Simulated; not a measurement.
# LuPt: a trial structure relaxed

Aim: relax a trial structure of LuPt and see where it ends.

Method: DFT PBE, scalar-relativistic, plane waves, PAW.

1 further run of the same task is left out (it didn't finish).

## 1. Starting point

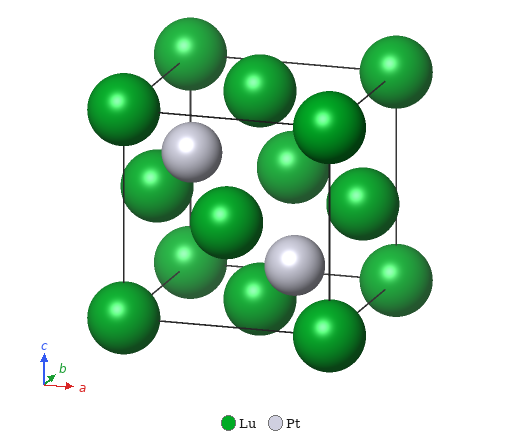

Start, viewed slightly off an axis; lutetium green, platinum light grey. Atoms on the faces are drawn again on the opposite ones. The cell drawn here is the conventional one.

As a file:

```xyz
2
Lattice="0.0000 2.6964 2.6964 2.6964 0.0000 2.6964 2.6964 2.6964 0.0000" Properties=species:S:1:pos:R:3 pbc="T T T"
Lu    0.0000    0.0000    0.0000
Pt    1.3482    1.3482    1.3482
```

A structure generator made this guess: species swapped into a database cell of HgS (F-43m, No. 216), with Lu on the Hg sites and Pt on the S sites. Its size is a rough estimate.

## 2. The guess as it stands, on a coarse mesh

Contents of input.yaml:

```yaml
crystal:
  lattice:
    - [0.0, 2.69637167, 2.69637167]
    - [2.69637167, 0.0, 2.69637167]
    - [2.69637167, 2.69637167, 0.0]
  atoms:
    - { symbol: Lu, position: [0.0, 0.0, 0.0] }
    - { symbol: Pt, position: [0.25, 0.25, 0.25] }
basis:
  ecutwfc: 420
kpoints:
  mp_grid: { grid: [6, 6, 6] }
hamiltonian:
  xc: pbe
scf:
  occupations: { method: gaussian, width: 0.1 }
  lower_state_search: "off"
output:
  forces: true
  stress: true
  eigenvalues: true
```

Started as:

```console
> dft run input.yaml --threads 1 --pin off --max-ram 2560MiB --backend cpu --events-out ev --progress --plain --runs-dir out
```

What it wrote, shortened:

```text
Warning: RAYON_NUM_THREADS=1 ignored (pool sized by the plan → 1); use --threads N
[...]
Pseudopotentials: kind: paw
Pseudopotential: Lu, paw, valence charge 25, recommended cutoff 420 eV (normal), Lu.paw
Pseudopotential: Pt, paw, valence charge 18, recommended cutoff 420 eV (normal), Pt.paw
Functional definition: PBE
[...]
Crystal: 2 atoms, lattice volume = 39.208 Å³
Basis set: ecut = 420 eV, 749 PW (Γ), exchange–correlation on 54×54×54 points (8 copies of the dense FFT grid, shifted against one another)
Bands: 26, of which v1, the nominal top of the filled ones, is band 22 counted from 1 (21 counted from 0)
Symmetry: 24 space group operations
Space group: F-43m (ITA 216), of the structure as read, at distance tolerance 3.4e-5 Å
k-points: 16 of 216 (time reversal used)
[...]
SCF iter   1: F=—  HF=-27253.077535 eV  |F-HF|=—  |Δ(HF+E_count)|=         —  Δρ=5.11e-3  dr2=1.03e-2  ethr=1.77e-3  ⟨swp⟩=6.1  Hψ=2359  notcnv=0
[...]
SCF iter   6: F=-27253.078434 eV  HF=-27253.078434 eV  |F-HF|=2.93e-9  |Δ(HF+E_count)|=   4.87e-7  Δρ=1.82e-5  dr2=4.29e-8  ethr=2.33e-10  ⟨swp⟩=8.6  Hψ=3268  notcnv=0
[...]
SCF converged after 6 iterations
Free energy (F): -27253.078434 eV
[...]
E sigma→0 (E₀):  -27253.073618 eV
Entropy (-TS):   -0.009631 eV (-4.816 meV/atom)
Fermi energy:    19.211577 eV
[...]
--- Forces (eV/Å), atoms counted from 1 ---
  atom   1  Lu    -0.00000000     0.00000000    -0.00000000
  atom   2  Pt     0.00000000     0.00000000    -0.00000000
[...]
--- Stress (GPa, compression-positive) ---
       70.648806       0.000000       0.000000
        0.000000      70.648806      -0.000000
        0.000000      -0.000000      70.648806
  P = ⅓ Tr σ = 70.6488 GPa (706.488 kbar)
--- Band table (eV; the first three rows and the last of 16) ---
  k-point 0: bands = ["-79.8009", "-36.2819", "-34.2001", "-34.2001", "-34.2001", "-7.2957", "-7.2957", "-7.2957", "11.7024", "14.2229", "14.2229", "14.9080", "14.9574", "14.9574", "14.9574", "14.9919", "14.9919", "14.9919", "15.4105", "15.4105", "15.4105", "21.1281", "21.1281", [...]
[...]
```

It took 2.3 s on 1 thread of Arm Neoverse V1, shared host; peak memory 0.3 GiB.

From the probe: pressure 70.6 GPa, largest force 0.00 eV/Å, gap on this mesh none (metal). A guess like this is first relaxed loosely on the coarse mesh.

## 3. Coarse relaxation

Edit input.yaml of step 2 so:

```diff
@@ -21 +21,6 @@
   eigenvalues: true
+relax:
+  adjacent_minimum: "off"
+  f_tol: 0.04
+  max_steps: 70
+  cell: { stress_tol: 0.4 }
```

Started as:

```console
> dft run input.yaml --threads 1 --pin off --max-ram 2560MiB --backend cpu --events-out ev --progress --plain --runs-dir out
```

What it wrote:

```text
Warning: RAYON_NUM_THREADS=1 ignored (pool sized by the plan → 1); use --threads N
Engine: dft, aarch64-unknown-linux-gnu
Pseudopotentials: kind: paw
Pseudopotential: Lu, paw, valence charge 25, recommended cutoff 420 eV (normal), Lu.paw
Pseudopotential: Pt, paw, valence charge 18, recommended cutoff 420 eV (normal), Pt.paw
Functional definition: PBE
  parameter kappa = 0.804
  parameter beta = 0.06672455060314922
  exchange = pbe_x(kappa = kappa, mu = beta*pi^2/3)
  correlation = pbe_c(beta = beta)
Crystal: 2 atoms, lattice volume = 39.208 Å³
Basis set: ecut = 420 eV, 749 PW (Γ), exchange–correlation on 54×54×54 points (8 copies of the dense FFT grid, shifted against one another)
Bands: 26, of which v1, the nominal top of the filled ones, is band 22 counted from 1 (21 counted from 0)
Symmetry: 24 space group operations
Space group: F-43m (ITA 216), of the structure as read, at distance tolerance 3.4e-5 Å
k-points: 16 of 216 (time reversal used)
Non-local potential: Lu, projectors of the file, l = 0: 3, l = 1: 2, l = 2: 2, l = 3: 3
Non-local potential: Pt, projectors of the file, l = 0: 3, l = 1: 2, l = 2: 2, l = 3: 1
PAW form: soft (Blöchl's): semilocal exchange-correlation on the pseudo side does not see the compensation charge
PAW one-centre angular grid: Lu, 590 points (default); XC on 64 Gauss nodes
PAW one-centre angular grid: Pt, 590 points (default); XC on 64 Gauss nodes
Initial density: superposition of atomic densities (neutral atoms: chi_scale 0, normalization atom), corrected by the library's trained network
Initial wavefunctions: pseudopotential atomic-orbital guess
Functional: x = pbe(κ = 0.804, μ = 0.2195149727645171), c = pbe(β = 0.06672455060314922)
SCF iter   1: F=—  HF=-27253.077535 eV  |F-HF|=—  |Δ(HF+E_count)|=         —  Δρ=5.11e-3  dr2=1.03e-2  ethr=1.77e-3  ⟨swp⟩=6.1  Hψ=2359  notcnv=0
preconditioner: auto → none  [insulator: Δε(μ)=0.150 eV  Ē_g=12.001 eV  σ=0.100 eV  W_gap=0.70  n_scr=14 (ndim 8)  ℏωp=34.1 eV  f_vac=0.008  D(μ)=1.77/eV (n_scr^D=14)  ε∞_Penn≈9.1]
SCF iter   2: F=—  HF=-27253.078593 eV  |F-HF|=—  |Δ(HF+E_count)|=   1.06e-3  Δρ=2.52e-3  dr2=1.46e-3  ethr=2.40e-5  ⟨swp⟩=2.8  Hψ=994  notcnv=0
SCF iter   3: F=—  HF=-27253.078941 eV  |F-HF|=—  |Δ(HF+E_count)|=   3.48e-4  Δρ=1.23e-3  dr2=5.59e-4  ethr=3.38e-6  ⟨swp⟩=3.5  Hψ=962  notcnv=0
SCF iter   4: F=—  HF=-27253.078423 eV  |F-HF|=—  |Δ(HF+E_count)|=   5.19e-4  Δρ=3.50e-4  dr2=2.55e-5  ethr=1.30e-6  ⟨swp⟩=3.2  Hψ=919  notcnv=0
SCF iter   5: F=—  HF=-27253.078434 eV  |F-HF|=—  |Δ(HF+E_count)|=   1.12e-5  Δρ=8.20e-5  dr2=2.25e-6  ethr=5.92e-8  ⟨swp⟩=2.0  Hψ=754  notcnv=0
SCF iter   6: F=-27253.078434 eV  HF=-27253.078434 eV  |F-HF|=2.93e-9  |Δ(HF+E_count)|=   4.87e-7  Δρ=1.82e-5  dr2=4.29e-8  ethr=2.33e-10  ⟨swp⟩=8.6  Hψ=3268  notcnv=0
SCF 1 converged in 6 iterations: F = -27253.078434 eV  dr2 = 4.29e-8
relax step   1: F+E_penalty+E_count = -27253.07843354 eV  Δ(F+E_penalty+E_count) = +0.000e0 eV  max|allowed force component| = 4.256e-16 eV/Å  Δτ_max = 0.0000 Å  P = +70.649 GPa  Ω = 39.208 Å³  (6 SCF iters, dr2 threshold 1.00e-7 eV, accepted)
Crystal: 2 atoms, lattice volume = 45.226 Å³
Basis set: ecut = 420 eV, 893 PW (Γ), exchange–correlation on 54×54×54 points (8 copies of the dense FFT grid, shifted against one another)
Initial density: handed on by an earlier stage of this run
Initial wavefunctions: those handed on with the density
iter 1 solved again at ethr=5.29e-4 eV; its pass at ethr=3.10e-3 eV (dr2=2.28e-1 eV) is discarded
SCF iter   1: F=—  HF=-27255.057969 eV  |F-HF|=—  |Δ(HF+E_count)|=         —  Δρ=1.73e-2  dr2=2.31e-1  ethr=5.29e-4  ⟨swp⟩=1.9  Hψ=3425  notcnv=0
preconditioner: auto → LDOS  [insulator: Δε(μ)=0.213 eV  Ē_g=11.476 eV  σ=0.100 eV  W_gap=0.83  n_scr=14 (ndim 8)  ℏωp=31.7 eV  f_vac=0.027  D(μ)=1.02/eV (n_scr^D=8)  ε∞_Penn≈8.6  β→1.0]
SCF iter   2: F=—  HF=-27255.037707 eV  |F-HF|=—  |Δ(HF+E_count)|=   2.03e-2  Δρ=1.85e-2  dr2=1.99e-1  ethr=5.29e-4  ⟨swp⟩=4.4  Hψ=1005  notcnv=0
SCF iter   3: F=—  HF=-27254.997508 eV  |F-HF|=—  |Δ(HF+E_count)|=   4.02e-2  Δρ=3.94e-3  dr2=1.04e-2  ethr=4.62e-4  ⟨swp⟩=3.6  Hψ=1089  notcnv=0  defer=3
SCF iter   4: F=—  HF=-27254.995077 eV  |F-HF|=—  |Δ(HF+E_count)|=   2.43e-3  Δρ=6.99e-4  dr2=2.53e-4  ethr=2.41e-5  ⟨swp⟩=3.2  Hψ=1015  notcnv=0  defer=3
SCF iter   5: F=—  HF=-27254.995080 eV  |F-HF|=—  |Δ(HF+E_count)|=   3.45e-6  Δρ=1.56e-4  dr2=1.04e-5  ethr=5.88e-7  ⟨swp⟩=3.4  Hψ=980  notcnv=0  defer=3
SCF iter   6: F=—  HF=-27254.995091 eV  |F-HF|=—  |Δ(HF+E_count)|=   1.12e-5  Δρ=7.27e-5  dr2=1.69e-6  ethr=2.41e-8  ⟨swp⟩=3.1  Hψ=1041  notcnv=0  defer=3
SCF iter   7: F=—  HF=-27254.995089 eV  |F-HF|=—  |Δ(HF+E_count)|=   2.55e-6  Δρ=2.51e-5  dr2=2.74e-7  ethr=3.92e-9  ⟨swp⟩=3.1  Hψ=1039  notcnv=0  defer=3
SCF iter   8: F=-27254.995089 eV  HF=-27254.995089 eV  |F-HF|=4.85e-9  |Δ(HF+E_count)|=   6.63e-8  Δρ=5.82e-6  dr2=1.46e-8  ethr=4.65e-10  ⟨swp⟩=10.8  Hψ=2717  notcnv=0
SCF 2 converged in 8 iterations: F = -27254.995089 eV  dr2 = 1.46e-8
relax step   2: F+E_penalty+E_count = -27254.99508895 eV  Δ(F+E_penalty+E_count) = -1.917e0 eV  max|allowed force component| = 2.405e-16 eV/Å  Δτ_max = 0.0000 Å  P = +35.238 GPa  Ω = 45.226 Å³  energy of the carried Pulay correction = -4.200e-3 eV  (8 SCF iters, dr2 threshold 2.00e-7 eV, accepted)
Crystal: 2 atoms, lattice volume = 51.830 Å³
Basis set: ecut = 420 eV, 965 PW (Γ), exchange–correlation on 54×54×54 points (8 copies of the dense FFT grid, shifted against one another)
iter 1 solved again at ethr=6.37e-4 eV; its pass at ethr=3.10e-3 eV (dr2=2.74e-1 eV) is discarded
SCF iter   1: F=—  HF=-27256.034969 eV  |F-HF|=—  |Δ(HF+E_count)|=         —  Δρ=1.71e-2  dr2=2.81e-1  ethr=6.37e-4  ⟨swp⟩=1.6  Hψ=3272  notcnv=0
preconditioner: auto → LDOS  [insulator: Δε(μ)=0.209 eV  Ē_g=11.104 eV  σ=0.100 eV  W_gap=0.82  n_scr=14 (ndim 8)  ℏωp=29.6 eV  f_vac=0.065  D(μ)=1.00/eV (n_scr^D=8)  ε∞_Penn≈8.1  β→1.0]
SCF iter   2: F=—  HF=-27256.047047 eV  |F-HF|=—  |Δ(HF+E_count)|=   1.21e-2  Δρ=2.37e-2  dr2=4.12e-1  ethr=6.37e-4  ⟨swp⟩=4.4  Hψ=1104  notcnv=0
SCF iter   3: F=—  HF=-27255.963689 eV  |F-HF|=—  |Δ(HF+E_count)|=   8.34e-2  Δρ=3.81e-3  dr2=8.34e-3  ethr=6.37e-4  ⟨swp⟩=3.5  Hψ=964  notcnv=0  defer=3
SCF iter   4: F=—  HF=-27255.963294 eV  |F-HF|=—  |Δ(HF+E_count)|=   3.95e-4  Δρ=9.56e-4  dr2=2.85e-4  ethr=1.94e-5  ⟨swp⟩=3.1  Hψ=1060  notcnv=0  defer=3
SCF iter   5: F=—  HF=-27255.963127 eV  |F-HF|=—  |Δ(HF+E_count)|=   1.67e-4  Δρ=6.59e-4  dr2=1.96e-4  ethr=6.62e-7  ⟨swp⟩=3.0  Hψ=1015  notcnv=0  defer=3
SCF iter   6: F=—  HF=-27255.963020 eV  |F-HF|=—  |Δ(HF+E_count)|=   1.07e-4  Δρ=1.83e-4  dr2=2.87e-5  ethr=4.55e-7  ⟨swp⟩=3.0  Hψ=896  notcnv=0  defer=3
SCF iter   7: F=—  HF=-27255.963003 eV  |F-HF|=—  |Δ(HF+E_count)|=   1.64e-5  Δρ=7.40e-5  dr2=3.73e-6  ethr=6.69e-8  ⟨swp⟩=3.4  Hψ=1059  notcnv=0  defer=3
SCF iter   8: F=-27255.963003 eV  HF=-27255.963003 eV  |F-HF|=1.22e-7  |Δ(HF+E_count)|=   1.98e-7  Δρ=1.74e-5  dr2=1.97e-7  ethr=4.65e-10  ⟨swp⟩=8.8  Hψ=3292  notcnv=0
SCF 3 converged in 8 iterations: F = -27255.963003 eV  dr2 = 1.97e-7
relax step   3: F+E_penalty+E_count = -27255.96300316 eV  Δ(F+E_penalty+E_count) = -9.679e-1 eV  max|allowed force component| = 2.105e-16 eV/Å  Δτ_max = 0.0000 Å  P = +13.974 GPa  Ω = 51.830 Å³  energy of the carried Pulay correction = -8.176e-3 eV  (8 SCF iters, dr2 threshold 2.00e-7 eV, accepted)
[... 13 lines left out ...]
relax step   4: F+E_penalty+E_count = -27256.24052507 eV  Δ(F+E_penalty+E_count) = -2.775e-1 eV  max|allowed force component| = 1.480e-16 eV/Å  Δτ_max = 0.0000 Å  P = +3.065 GPa  Ω = 57.315 Å³  energy of the carried Pulay correction = -1.107e-2 eV  (8 SCF iters, dr2 threshold 2.00e-7 eV, accepted)
[... 13 lines left out ...]
relax step   5: F+E_penalty+E_count = -27256.25741340 eV  Δ(F+E_penalty+E_count) = -1.689e-2 eV  max|allowed force component| = 1.168e-16 eV/Å  Δτ_max = 0.0000 Å  P = -0.288 GPa  Ω = 59.422 Å³  energy of the carried Pulay correction = -1.210e-2 eV  (8 SCF iters, dr2 threshold 2.00e-7 eV, accepted)
[... 13 lines left out ...]
relax step   6: F+E_penalty+E_count = -27256.33065121 eV  Δ(F+E_penalty+E_count) = -7.324e-2 eV  max|allowed force component| = 1.226e-16 eV/Å  Δτ_max = 0.0000 Å  P = +1.776 GPa  Ω = 59.422 Å³  stress off target by 1.78e0 GPa  SCF on the basis re-selected at this cell (its energy is not comparable with the rows above)  (8 SCF iters)
[... 13 lines left out ...]
relax step   7: F+E_penalty+E_count = -27256.33845485 eV  Δ(F+E_penalty+E_count) = -7.804e-3 eV  max|allowed force component| = 1.330e-16 eV/Å  Δτ_max = 0.0000 Å  P = +0.449 GPa  Ω = 60.616 Å³  energy of the carried Pulay correction = -4.083e-4 eV  (7 SCF iters, dr2 threshold 2.00e-7 eV, accepted)
[... 10 lines left out ...]
relax step   8: F+E_penalty+E_count = -27256.33891503 eV  Δ(F+E_penalty+E_count) = -4.602e-4 eV  max|allowed force component| = 1.376e-16 eV/Å  Δτ_max = 0.0000 Å  P = +0.042 GPa  Ω = 61.009 Å³  energy of the carried Pulay correction = -5.480e-4 eV  (6 SCF iters, dr2 threshold 2.00e-7 eV, accepted)
iter 1 solved again at ethr=4.20e-8 eV; its pass at ethr=3.10e-3 eV (dr2=1.81e-5 eV) is discarded
SCF iter   1: F=—  HF=-27256.339426 eV  |F-HF|=—  |Δ(HF+E_count)|=         —  Δρ=9.00e-5  dr2=4.03e-7  ethr=4.20e-8  ⟨swp⟩=4.4  Hψ=3795  notcnv=0
preconditioner: auto → LDOS  [insulator: Δε(μ)=0.180 eV  Ē_g=10.898 eV  σ=0.100 eV  W_gap=0.77  n_scr=14 (ndim 8)  ℏωp=27.3 eV  f_vac=0.109  D(μ)=1.29/eV (n_scr^D=8)  ε∞_Penn≈7.3  β→1.0]
SCF iter   2: F=—  HF=-27256.339480 eV  |F-HF|=—  |Δ(HF+E_count)|=   5.35e-5  Δρ=3.35e-5  dr2=5.89e-7  ethr=9.36e-10  ⟨swp⟩=3.0  Hψ=1063  notcnv=0
SCF iter   3: F=—  HF=-27256.339479 eV  |F-HF|=—  |Δ(HF+E_count)|=   7.58e-7  Δρ=1.61e-5  dr2=1.13e-7  ethr=9.36e-10  ⟨swp⟩=3.3  Hψ=945  notcnv=0
SCF iter   4: F=—  HF=-27256.339479 eV  |F-HF|=—  |Δ(HF+E_count)|=   9.25e-8  Δρ=1.92e-6  dr2=1.91e-9  ethr=2.64e-10  ⟨swp⟩=3.1  Hψ=855  notcnv=0
SCF iter   5: F=-27256.339479 eV  HF=-27256.339479 eV  |F-HF|=3.06e-10  |Δ(HF+E_count)|=  2.76e-10  Δρ=6.22e-7  dr2=3.08e-10  ethr=2.98e-12  ⟨swp⟩=7.6  Hψ=2448  notcnv=0
SCF 9 converged in 5 iterations: F = -27256.339479 eV  dr2 = 3.08e-10
relax step   9: F+E_penalty+E_count = -27256.33947916 eV  Δ(F+E_penalty+E_count) = -5.641e-4 eV  max|allowed force component| = 1.677e-16 eV/Å  Δτ_max = 0.0000 Å  P = +0.035 GPa  Ω = 61.009 Å³  stress off target by 3.46e-2 GPa  SCF on the basis re-selected at this cell (its energy is not comparable with the rows above)  (5 SCF iters)
basis re-selected at this cell: Δ(F+E_penalty+E_count) = -5.641e-4 eV, ΔP = -0.007 GPa vs the last step (what re-selecting the basis moved, of the pressure what is left beyond the Pulay correction that the steps carried, after the strain that the cell walked since its last selection, with what the two solves' SCF thresholds leave and, on support functions, any second-order correction that the steps lacked; it is no measure of the basis error at this ecutwfc). This SCF's stress stands 3.46e-2 GPa from its target on what of the cell is left free (relax.cell.stress_tol is 4.00e-1 GPa) and its largest allowed force component is 1.68e-16 eV/Å (relax.f_tol is 4.00e-2 eV/Å): within both
SCF converged after 5 iterations
Free energy (F): -27256.339479 eV
Harris-Foulkes:  -27256.339479 eV  (|F-HF|=3.06e-10)
Internal energy: -27256.333048 eV  (E = F + TS)
E sigma→0 (E₀):  -27256.336264 eV
Entropy (-TS):   -0.006431 eV (-3.215 meV/atom)
Fermi energy:    11.050930 eV
--- Per-component energies (eV) ---
  E_band       = -410.765873
  E_kinetic    = 1058.357033
  E_local      = -10130.932979  (includes V_loc(G=0)·N_el)
  E_nonlocal   = 778.506050
  E_hartree    = 4192.154163
  E_xc         = -479.510699
  E_vxc        = -560.248961  (∫ρ·V_xc dr)
  E_paw        = -16830.389937  (= ΣΔE_a)
  E_vpaw       = 59.242625  (= ΣTr[D̂ρ^β])
  E_aug_tail   = 0.000222  (compensation charges beyond the density's cutoff)
  E_ewald      = -5844.516901
  E_smearing   = -0.006431  (= −TS)
  E_closure    = -0.000000  (closes the sum)
  Σ components = -27256.339479   (vs F -27256.339479, Δ=0.00e0)
--- Forces (eV/Å), atoms counted from 1 ---
  atom   1  Lu    -0.00000000    -0.00000000     0.00000000
  atom   2  Pt     0.00000000    -0.00000000    -0.00000000
  max |Σ_I F_I| component: 2.20e-16 eV/Å
--- Stress (GPa, compression-positive) ---
        0.034556       0.000000       0.000000
        0.000000       0.034556       0.000000
        0.000000       0.000000       0.034556
  P = ⅓ Tr σ = 0.0346 GPa (0.346 kbar)
--- Band table (eV; the first three rows and the last of 16) ---
  k-point 0: bands = ["-86.7669", "-45.0920", "-41.0294", "-41.0294", "-41.0294", "-15.7981", "-15.7981", "-15.7981", "5.2501", "6.1840", "6.1840", "6.1840", "6.1965", "6.1965", "6.1965", "6.2139", "8.0919", "8.0919", "8.2986", "8.2986", "8.2986", "12.7995", "12.7995", "12.7995", "15.8234", "15.8234"]
  k-point 1: bands = ["-86.7669", "-45.0927", "-41.0295", "-41.0295", "-41.0284", "-15.8053", "-15.7981", "-15.7981", "5.5992", "6.1734", "6.1809", "6.1809", "6.1865", "6.1865", "6.1967", "6.2388", "8.0257", "8.0257", "8.2627", "8.4072", "8.4072", "12.0943", "12.9332", "12.9332", "15.6720", "15.6720"]
  k-point 2: bands = ["-86.7669", "-45.0941", "-41.0296", "-41.0296", "-41.0264", "-15.8197", "-15.7980", "-15.7980", "6.0599", "6.1569", "6.1576", "6.1576", "6.1841", "6.1841", "6.1970", "6.6933", "8.0633", "8.0633", "8.2544", "8.4339", "8.4339", "10.8913", "13.2039", "13.2039", "15.5830", "15.5830"]
  k-point 15: bands = ["-86.7669", "-45.0957", "-41.0303", "-41.0301", "-41.0233", "-15.8266", "-15.8060", "-15.7994", "6.1096", "6.1294", "6.1462", "6.1466", "6.1686", "6.1792", "6.1844", "7.7450", "7.7554", "8.1466", "8.4691", "8.6628", "8.6913", "10.7779", "12.6261", "13.4477", "15.0839", "15.3441"]
--- Relaxed structure (7 steps of the walk, 7 accepted, 2 SCFs on fresh bases) ---
  F+E_penalty+E_count = -27256.33947916 eV   max|allowed force component| = 1.677e-16 eV/Å   (the final SCF, on the basis selected at the relaxed cell)
  cell:  # Å, volume = 61.0094 Å³
    - [-3.082197591840238e-33, 3.124560342698848, 3.124560342698848]
    - [3.124560342698848, -1.2624460383527822e-33, 3.124560342698848]
    - [3.124560342698848, 3.124560342698848, -3.8069474625274265e-33]
  atoms:
    - { symbol: Lu, position: [3.582496613798508e-34, -4.051234488501117e-34, -7.0645493973036e-34] }
    - { symbol: Pt, position: [0.24999999999999997, 0.24999999999999997, 0.24999999999999997] }
```

Run time: 28 s. Hardware: 1 thread of Arm Neoverse V1, shared host; peak memory 0.34 GiB.

Step by step:

```
step  energy from step 1 (eV/cell)  largest force component (eV/Å)  pressure (GPa)  volume (Å³)
   1                        0.0000                          0.0000           70.65        39.21
   2                       -1.9167                          0.0000           35.24        45.23
   3                       -2.8846                          0.0000           13.97        51.83
   4                       -3.1621                          0.0000            3.07        57.32
   5                       -3.1790                          0.0000           -0.29        59.42
   6                       -3.2522                          0.0000            1.78        59.42
   7                       -3.2600                          0.0000            0.45        60.62
   8                       -3.2605                          0.0000            0.04        61.01
   9                       -3.2610                          0.0000            0.03        61.01
```

Step 1 is the start. Steps 6, 9 each repeat the geometry before them on a plane-wave basis chosen anew, so the energy can jump there without any move.

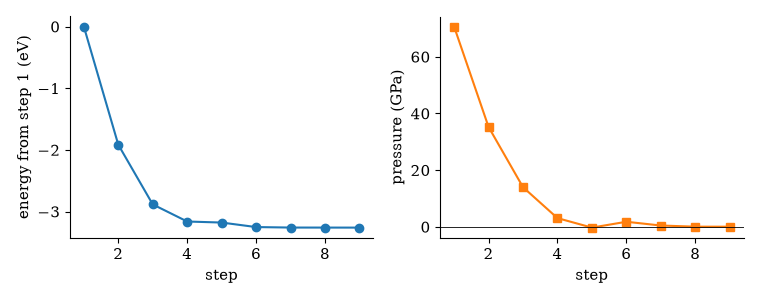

Energy and pressure along the relaxation.

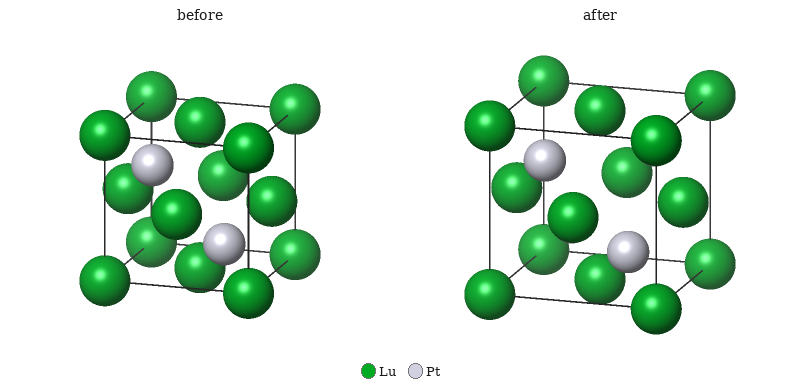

The structure before (left) and after (right) the relaxation, drawn at the same scale.

Lengths and angles in the start's conventional setting:

|  | before | after | change |
| --- | --- | --- | --- |
| a (Å) | 5.393 | 6.249 | +15.9 % |
| b (Å) | 5.393 | 6.249 | +15.9 % |
| c (Å) | 5.393 | 6.249 | +15.9 % |
| volume (Å³/atom) | 19.60 | 30.50 | +55.6 % |
| shortest distance (Å) | 2.335 | 2.706 | +15.9 % |
| space group (0.01 Å) | F-43m | F-43m | same |

The run keeps the 24 symmetry operations of the start, so it could not have lowered the symmetry.

[end of part 1 of 2]
